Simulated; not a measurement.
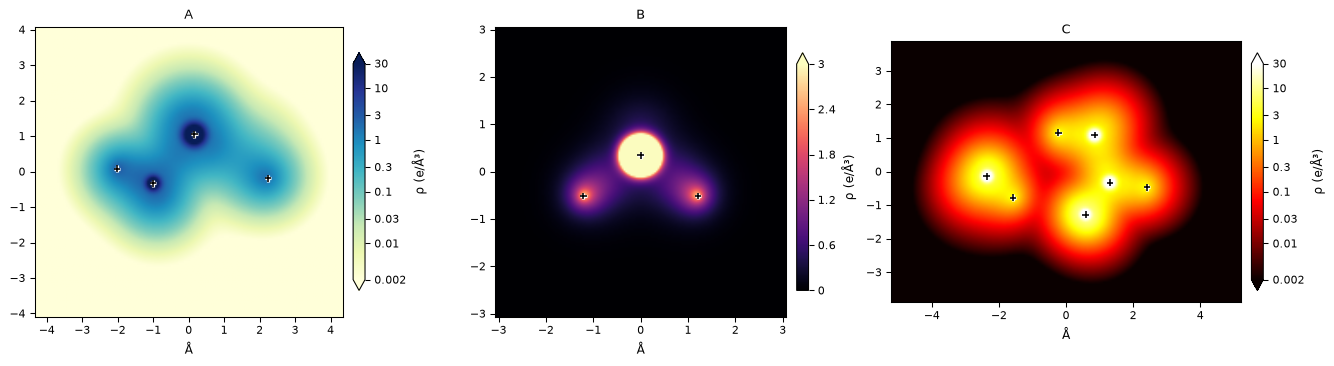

The total electron density of 3 systems, each on a plane through atoms (crosses mark nuclei in the plane).

Method: RKS PBE0-D4/def2-TZVPPD.

System 1: SiH$_{4}$, the plane of atoms H3, Si1 and H5. Geometry: PBE0-D4/def2-TZVP.

```xyz
5

Si   -0.0136   -0.1472   -1.4268
H    -1.1439    0.5185   -0.7315
H     1.0501    0.8497   -1.7082
H    -0.4938   -0.7329   -2.7039
H     0.5336   -1.2239   -0.5632
```

System 2: NH$_{3}$···C$_{2}$H$_{4}$O (SMILES N.CC=O), the plane of atoms C5, C6 and O7. Geometry: PBE0-D4/def2-TZVP.

```
atom    x (Å)    y (Å)    z (Å)
   N   0.2172  -0.2913  -2.1457
   H   0.1782   0.4411  -2.8438
   H   0.1016  -1.1704  -2.6349
   H  -0.5894  -0.1742  -1.5385
   C   0.6574   0.1352   1.2491
   C  -0.8281   0.2110   1.3495
   O  -1.5917   0.1264   0.4229
   H   1.0869   1.0570   1.6559
   H   0.9810  -0.0168   0.2186
   H   1.0157  -0.6768   1.8907
   H  -1.2287   0.3587   2.3762
```

System 3: F···C$_{2}$H$_{6}$S (charge −1), the plane of atoms S3, C2 and H6. Geometry: rigid move from PBE0-D4/def2-TZVPD.

```xyz
10

F     0.5587    1.1901   -1.8387
C     0.7366    0.3369    1.3356
S    -0.0342   -1.2975    1.3000
C    -1.0896   -1.1084   -0.1549
H     0.8019    0.6991    0.2846
H     1.7303    0.2267    1.7767
H     0.1524    1.0330    1.9444
H    -0.5829   -0.3970   -0.8458
H    -1.2009   -2.0931   -0.6156
H    -2.0782   -0.7323    0.1238
```

**Match each panel to its system.**

Panel A is system 3, F···C$_{2}$H$_{6}$S: the plane holds C, S and H. C–S (1.81 Å): the density is about 1.3 e/Å³ at the midpoint. Panel B is system 1, SiH$_{4}$: the plane holds Si and H. Si–H (1.48 Å): ρ is about 0.81 e/Å³ halfway. Panel C is system 2, NH$_{3}$···C$_{2}$H$_{4}$O: the plane holds N, H, C and O. O7···H4 (2.22 Å): the density falls to about 0.1 e/Å³ on the way; by its geometry a hydrogen bond between the two molecules, with no shared pair.

Cost: 3 timed runs behind this (inputs of 5 to 11 atoms) needed 0.4 to 2.9 s of wall time each, on 4 threads of Arm Neoverse V1. Launch command: `dft run in.yaml --threads 4 --pin off --events-out ev --progress --plain --max-ram 9574MiB`. The hosts were shared with other jobs. The program was a development build.
